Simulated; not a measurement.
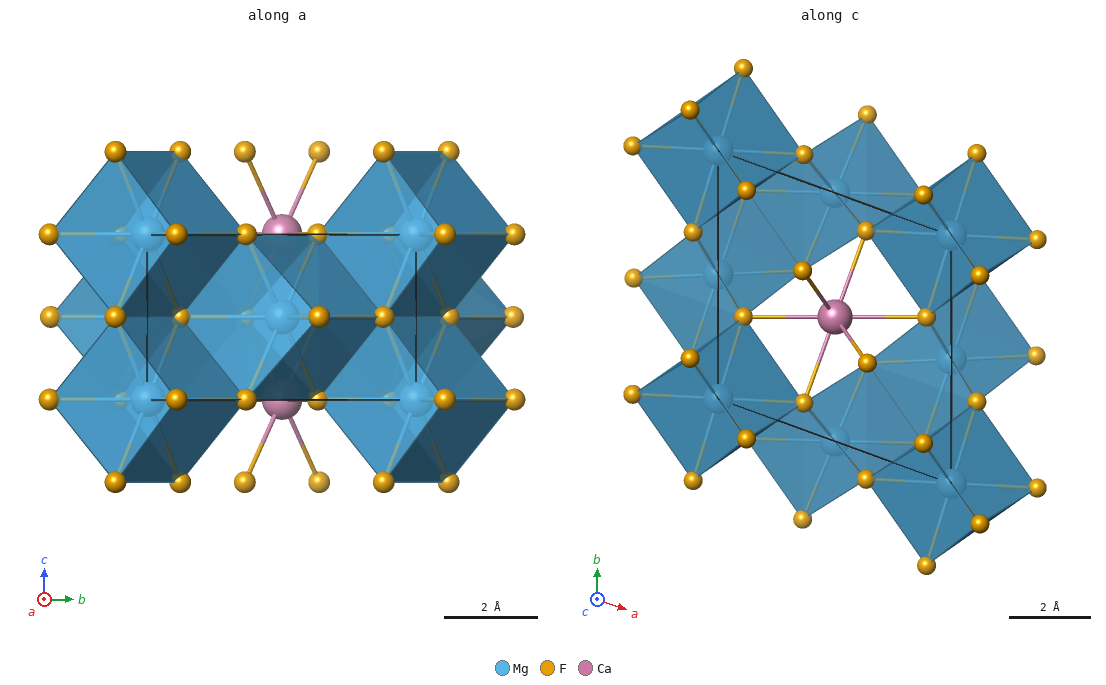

An orthographic polyhedral view of the structure, along the a axis and along the c axis. The wireframe shows the simulation cell. Some atoms of the next cells are drawn as well.

This input was run:
```yaml
crystal:
  lattice:
    - [3.5560436064, -5.0798675386, 0.0]
    - [3.5560436064, 5.0798675386, 0.0]
    - [0.0, 0.0, 3.5875852454]
  atoms:
    - { symbol: Mg, position: [0.0, 0.0, 0.0] }
    - { symbol: F, position: [0.3614757426, 0.6385242574, 0.5] }
    - { symbol: F, position: [0.1207227617, 0.8792772383, 0.5] }
    - { symbol: Mg, position: [0.5, 0.0, 0.5] }
    - { symbol: F, position: [0.8922886799, 0.6337659341, 0.0] }
    - { symbol: F, position: [0.6337659341, 0.8922886799, 0.0] }
    - { symbol: Mg, position: [0.0, 0.5, 0.5] }
    - { symbol: F, position: [0.3662340659, 0.1077113201, 0.0] }
    - { symbol: F, position: [0.1077113201, 0.3662340659, 0.0] }
    - { symbol: Ca, position: [0.5, 0.5, 0.0] }
    - { symbol: F, position: [0.8792772383, 0.1207227617, 0.5] }
    - { symbol: F, position: [0.6385242574, 0.3614757426, 0.5] }
kpoints:
  mp_grid: { grid: [4, 4, 6] }
hamiltonian:
  xc: r2scan
scf:
  occupations: { method: fixed }
dielectric: {}
```

Level of theory and settings: DFT, r2SCAN, plane waves, PAW, wavefunction cutoff 500 eV, a 4×4×6 k-point grid, no spin polarisation.

How large a gap does the method give, if there is one?

Answer. An insulator at this level, with a gap of 7.19 eV, direct.

What value of the electronic dielectric constant results?

Answer. ε∞ averages 2.1.

The initial geometry was a structure type filled with these elements by a generator (whether the compound takes this form wasn't checked). Earlier steps of the study may have refined or changed the cell and positions. It was run through an electronic-structure code as a DFT input.

Time and hardware: the run behind this (12 atoms in its input) took 77 s of wall time on one NVIDIA H100 GPU, with 2 threads of AMD EPYC 7R13 (Zen 3). The host was shared with other jobs. The program was a development build.
